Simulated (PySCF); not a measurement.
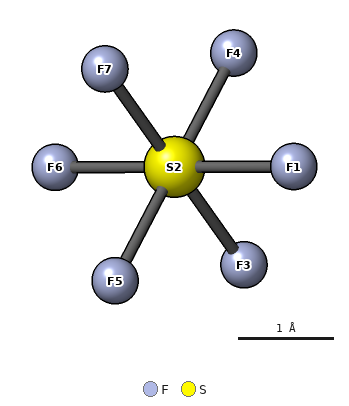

The structure as given in the input (ball-and-stick view, seen at a tilt; atoms are numbered from 1 in the order of the input).

## Two runs on SF₆

System: SF₆.
Method of the first run: TDDFT HF/def2-SVPD, vertical, gas phase, core orbitals frozen in the response (PySCF 2.14.0).

The geometry comes from this level: PBE0-D3(BJ)/def2-SVP. Text and figures count atoms from 1; the logs count them from 0 in places.

## The input, the first run
```
{"job": {"kind": "uv", "xc": "HF", "basis": "def2-SVPD", "ip": true}, "charge": 0, "multiplicity": 1}
F      0.748214     0.890050    -0.956311
S      0.000505     0.002158     0.116968
F     -1.053797    -0.430702    -0.978394
F     -0.909097     1.236188     0.503608
F      0.910186    -1.231828    -0.269796
F     -0.748201    -0.886390     1.189086
F      1.054048     0.434900     1.213282
```

The first line tells a small driver script what to run in PySCF; the rest is the geometry in Å.

Hardware: 1 CPU thread, shared host.

## Output (the first run)
```
final grid: 81376 points
cycle   1  E = -993.1171668215  dE =  1.996e+00  |g| = 1.272e+00  |ddm| = 3.408e+00
cycle   2  E = -993.3154000458  dE = -1.982e-01  |g| = 8.172e-01  |ddm| = 2.252e+00
cycle   3  E = -993.4219660622  dE = -1.066e-01  |g| = 7.221e-02  |ddm| = 8.375e-01
cycle   4  E = -993.4233056534  dE = -1.340e-03  |g| = 2.145e-02  |ddm| = 1.258e-01
cycle   5  E = -993.4234635601  dE = -1.579e-04  |g| = 3.523e-03  |ddm| = 3.543e-02
cycle   6  E = -993.4234700067  dE = -6.447e-06  |g| = 4.950e-04  |ddm| = 1.460e-02
cycle   7  E = -993.4234700854  dE = -7.867e-08  |g| = 8.277e-05  |ddm| = 1.335e-03
cycle   8  E = -993.4234700872  dE = -1.845e-09  |g| = 1.453e-05  |ddm| = 1.439e-04
cycle   9  E = -993.4234700873  dE = -3.729e-11  |g| = 6.301e-06  |ddm| = 2.048e-05
converged SCF energy = -993.4234700873

Static polarisability (au): isotropic 27.056, principal 27.044 27.056 27.067

Singlet excitations
state   eV       nm        f      main configurations
  1  11.6187    106.7   0.00000   H->L+4 0.47, H->L 0.32
  2  11.6195    106.7   0.00000   H-1->L+4 0.47, H-1->L 0.32
  3  11.6200    106.7   0.00000   H-2->L+4 0.48, H-2->L 0.32
  4  12.6140     98.3   0.00000   H-6->L+4 0.44, H-6->L 0.29
  5  12.6171     98.3   0.00000   H-7->L+4 0.44, H-7->L 0.29
  6  12.6174     98.3   0.00001   H-8->L+4 0.43, H-8->L 0.29
  7  12.8676     96.4   0.14096   H-3->L+4 0.44, H-3->L 0.30
  8  12.8698     96.3   0.14138   H-4->L+4 0.44, H-4->L 0.30
  9  12.8719     96.3   0.14151   H-5->L+4 0.43, H-5->L 0.30
 10  14.4822     85.6   0.00000   H-11->L+4 0.34, H-11->L 0.22

Triplet excitations (Tamm-Dancoff, eV): 10.7940 10.7948 10.7954 11.3668
Vertical ionisation energy (delta-SCF) = 17.2914 eV
```

The input of the second run differs as follows (lines with − go, lines with + come):
```diff
-"xc": "HF"
+"xc": "PBE0"
```

What does this change do to the results?

The total energies belong to different methods, so their difference says nothing on which is more stable or more accurate. The HOMO goes from −18.73 to −12.65 eV. The LUMO goes from 1.85 to −2.11 eV. The lowest excitation goes from 11.62 to 8.49 eV. The strongest computed line goes from 12.87 to 9.90 eV (the strongest in each run, whichever transition that is). The method changes from HF to PBE0. The SCF takes 12 iterations against 9.

## Output (the second run)
```
coarse grid: 8144 points
cycle   1  E = -995.5174655981  dE =  1.847e+00  |g| = 1.236e+00  |ddm| = 3.455e+00
cycle   2  E = -995.2088947778  dE =  3.086e-01  |g| = 1.899e+00  |ddm| = 2.879e+00
cycle   3  E = -995.7866510068  dE = -5.778e-01  |g| = 2.866e-02  |ddm| = 1.714e+00
cycle   4  E = -995.7867399457  dE = -8.894e-05  |g| = 1.935e-02  |ddm| = 5.023e-02
cycle   5  E = -995.7868004214  dE = -6.048e-05  |g| = 7.607e-04  |ddm| = 1.645e-02
cycle   6  E = -995.7868004823  dE = -6.085e-08  |g| = 5.427e-04  |ddm| = 1.337e-03
final grid: 81376 points
cycle   7  E = -995.8951824833  dE = -2.214e-05  |g| = 2.404e-03  |ddm| = 6.538e-02
cycle   8  E = -995.8951824564  dE =  2.685e-08  |g| = 2.352e-03  |ddm| = 4.939e-03
cycle   9  E = -995.8951834032  dE = -9.468e-07  |g| = 5.402e-04  |ddm| = 2.587e-03
cycle  10  E = -995.8951834459  dE = -4.265e-08  |g| = 9.736e-05  |ddm| = 4.411e-04
cycle  11  E = -995.8951834470  dE = -1.140e-09  |g| = 5.829e-05  |ddm| = 1.233e-04
cycle  12  E = -995.8951834475  dE = -5.339e-10  |g| = 4.881e-06  |ddm| = 4.788e-05
converged SCF energy = -995.8951834475

Static polarisability (au): isotropic 30.453, principal 30.441 30.453 30.466

Singlet excitations
state   eV       nm        f      main configurations
  1   8.4906    146.0   0.00000   H->L 0.98
  2   8.4910    146.0   0.00000   H-1->L 0.95
  3   8.4911    146.0   0.00000   H-2->L 0.95
  4   9.5653    129.6   0.00000   H-3->L 0.98
  5   9.5685    129.6   0.00000   H-4->L 0.98
  6   9.5701    129.6   0.00000   H-5->L 0.98
  7   9.8967    125.3   0.06395   H-6->L 0.98
  8   9.8986    125.3   0.06412   H-7->L 0.97
  9   9.9015    125.2   0.06422   H-8->L 0.97
 10  11.8711    104.4   0.00000   H-9->L 0.93

Triplet excitations (Tamm-Dancoff, eV): 7.9979 7.9982 7.9984 9.0595
Vertical electron affinity (delta-SCF) = -0.1036 eV
```

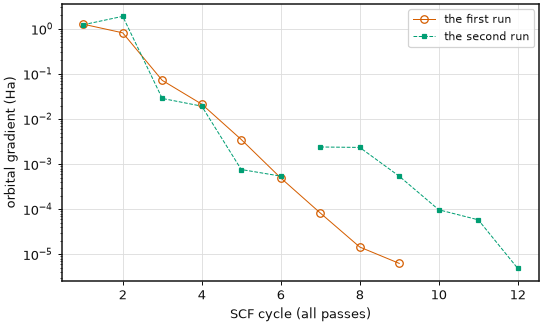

Convergence of the two runs: orbital gradient against the SCF cycle. A break in a curve parts two SCF passes (coarse and final grid). The first run takes 9 cycles in all, and the second run takes 12.

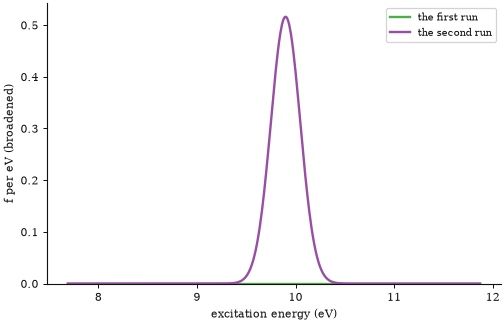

Absorption of the two runs from their computed states, each broadened by a Gaussian of 0.35 eV full width; the range ends where the shorter list of states ends.

## The two runs side by side

| quantity | the first run | the second run |
| --- | --- | --- |
| outcome | converged | converged |
| total energy (hartree) | −993.423470 | −995.895183 |
| HOMO (eV) | −18.73 | −12.65 |
| LUMO (eV) | 1.85 | −2.11 |
| dipole moment (D) | 0.00 | 0.00 |
| lowest excitation (eV) | 11.62 | 8.49 |
| SCF iterations | 9 | 12 |
| strongest computed line (eV) | 12.87 | 9.90 |
| basis functions | 165 | 165 |
| wall time (shared host) | 15 s | 69 s |

For the second run: Checks after the run noted: ip_vertical: SCF of the ion did not converge.
